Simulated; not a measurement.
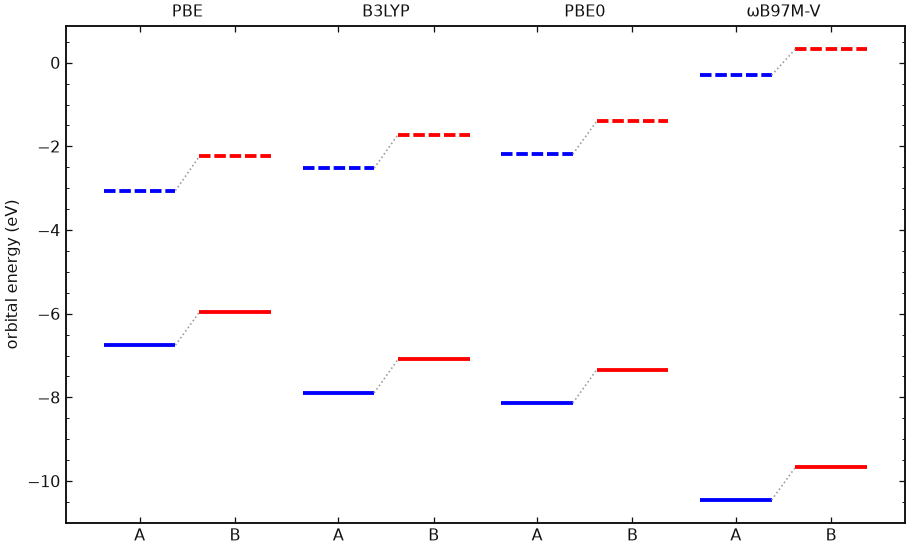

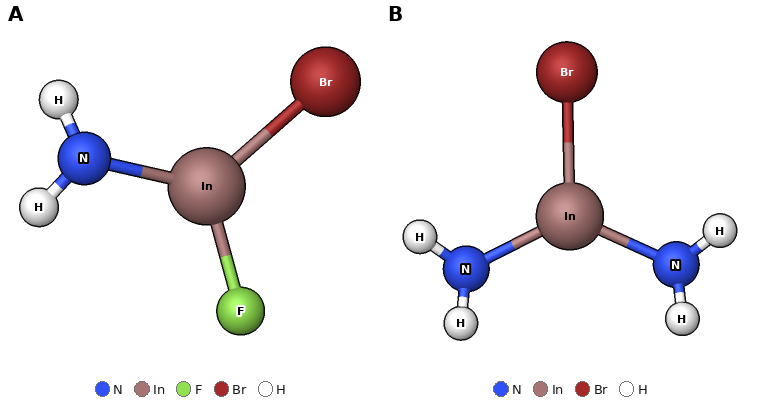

One change: A, InNH₂BrF (SMILES [NH2][In]([F])[Br]), becomes B, InN₂H₄Br (SMILES [NH2][In]([NH2])[Br]). F on In is replaced by NH₂. HOMO (solid) and LUMO (dashed) computed in def2-TZVPP at PBE0-D4/def2-TZVP geometries, both minima by their frequencies, gas phase. Empty levels above zero depend strongly on the basis.

What does the change do to HOMO and LUMO?

PBE: the HOMO rises by 0.79 eV, the LUMO rises by 0.82 eV, and the separation goes from 3.69 to 3.73 eV. B3LYP: the HOMO rises by 0.80 eV, the LUMO rises by 0.80 eV, and the separation goes from 5.37 to 5.37 eV. PBE0: the HOMO rises by 0.80 eV, the LUMO rises by 0.79 eV, and the separation goes from 5.95 to 5.94 eV. ωB97M-V: the HOMO rises by 0.78 eV, the LUMO rises by 0.63 eV, and the separation goes from 10.15 to 10.00 eV.

Do the functionals agree on the effect?

They agree on the direction for both levels; the HOMO shift lies between 0.78 and 0.80 eV and the LUMO shift between 0.63 and 0.82 eV, while the separations themselves differ by up to 6.5 eV between functionals.

Known limits of this run: core potentials past krypton; spin-orbit coupling is left out, and with In it can shift these values.
